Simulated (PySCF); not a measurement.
Geometry relaxation of GeH₄

GeH₄ (germane), SMILES [GeH4], computed with PBE0-D3(BJ)/def2-SVP geometry optimisation, gas phase (PySCF 2.14.0).

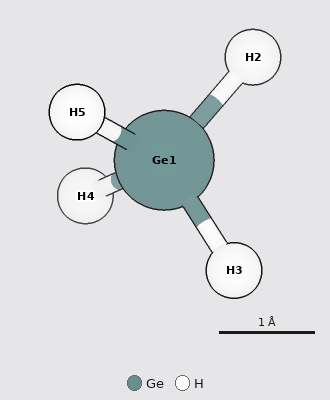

*The starting structure (ball-and-stick view, seen at a tilt; atoms are numbered from 1 in the order of the input). Sticks mark near contacts.*

Bond lengths as drawn: Ge–H 1.44 to 1.49 Å.

The input:
```
{"job": {"xc": "PBE0", "basis": "def2-SVP", "d3": "d3bj", "grid": 1, "shake": 0.01, "kind": "geom"}, "charge": 0, "multiplicity": 1}
Ge     0.022340    -0.024660     0.000570
H     -0.602510    -0.856550    -1.060380
H      0.533470    -0.860380     1.062710
H     -1.007190     0.893780     0.557470
H      1.087460     0.813830    -0.598250
```

The first line tells a small driver script what to run in PySCF; the rest is the geometry in Å.

Launch command:
```bash
OMP_NUM_THREADS=1 python <driver script> task.json out
```

The program's output:
```
step   0  E = -2078.85100230  max force = 0.026878
step   1  E = -2078.85660304  max force = 0.007008
step   2  E = -2078.85705244  max force = 0.001155
step   3  E = -2078.85705832  max force = 0.000136
optimisation converged
```

Trajectory as extended XYZ (Å, eV, eV/Å), 4 frames, from step=0 to step=3:
```
5
Properties=species:S:1:pos:R:3:forces:R:3 step=0 energy=-56568.41710
Ge    0.0223   -0.0247    0.0006   -0.4939   0.5992  -0.6423
H    -0.6025   -0.8566   -1.0604   -0.3967  -0.5909  -0.7046
H     0.5335   -0.8604    1.0627    0.7482  -1.1284   1.3821
H    -1.0072    0.8938    0.5575   -0.7148   0.5832   0.3833
H     1.0875    0.8138   -0.5982    0.8571   0.5368  -0.4186
5
Properties=species:S:1:pos:R:3:forces:R:3 step=1 energy=-56568.56951
Ge    0.0744    0.2230   -0.1749    0.0410  -0.0917   0.1787
H    -0.5756   -0.6587   -1.2729    0.1094   0.1239   0.1688
H     0.6301   -0.6877    0.9716   -0.1505   0.2712  -0.3603
H    -0.9936    1.1839    0.4112    0.1602  -0.1515  -0.0887
H     1.2252    1.0598   -0.7924   -0.1600  -0.1520   0.1016
5
Properties=species:S:1:pos:R:3:forces:R:3 step=2 energy=-56568.58173
Ge    0.0727    0.2240   -0.1730    0.0104  -0.0259   0.0594
H    -0.5680   -0.6527   -1.2608    0.0016  -0.0003  -0.0017
H     0.6235   -0.6738    0.9519   -0.0173   0.0370  -0.0525
H    -0.9859    1.1757    0.4084    0.0018  -0.0031  -0.0060
H     1.2181    1.0472   -0.7839    0.0035  -0.0077   0.0008
5
Properties=species:S:1:pos:R:3:forces:R:3 step=3 energy=-56568.58189
Ge    0.0722    0.2241   -0.1719   -0.0029   0.0005   0.0070
H    -0.5676   -0.6526   -1.2601   -0.0013   0.0000  -0.0028
H     0.6229   -0.6720    0.9491    0.0020  -0.0015   0.0003
H    -0.9861    1.1761    0.4082   -0.0010   0.0014  -0.0027
H     1.2191    1.0449   -0.7828    0.0033  -0.0004  -0.0018
```

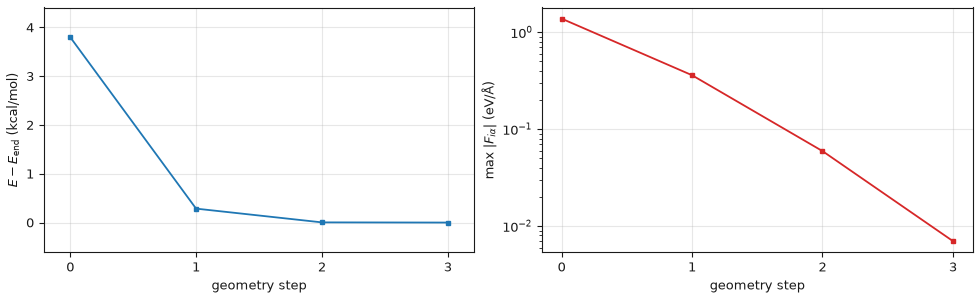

*Progress of the relaxation, step by step (steps are counted from 0).*

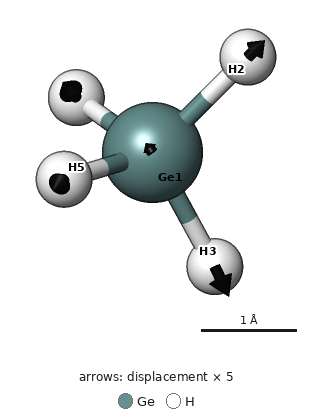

*The starting structure with the displacements as black arrows, magnified 5 times (ball-and-stick view, seen at a tilt). The two geometries are laid on each other by the best rigid fit.*

The largest move after the best rigid fit is that of H3, 0.072 Å. Largest moves by element: H 0.072 Å, Ge 0.025 Å. Among the contacts that change: Ge1–H3 1.445 → 1.537 Å, Ge1–H5 1.482 → 1.537 Å, Ge1–H2 1.486 → 1.537 Å. Among the angles that change: H3–Ge1–H5 111.7° → 109.5°, H4–Ge1–H5 107.4° → 109.5°. The energy falls by 3.80 kcal/mol in 3 geometry steps. Largest force component: 1.4 eV/Å at the start, 0.007 eV/Å at the end. (Atoms are counted from 1 in the order of the input.)

Summary:

| quantity | value |
| --- | --- |
| outcome | converged |
| total energy | −2078.857058 hartree |
| dipole moment | 0.00 D |
| point group | Td |
| hardware | 1 CPU thread, shared host |
| wall time | 2.5 s |
| peak memory | 0.27 GiB |

Hardware used: one thread of Arm Neoverse V2. The machine was shared with other jobs.
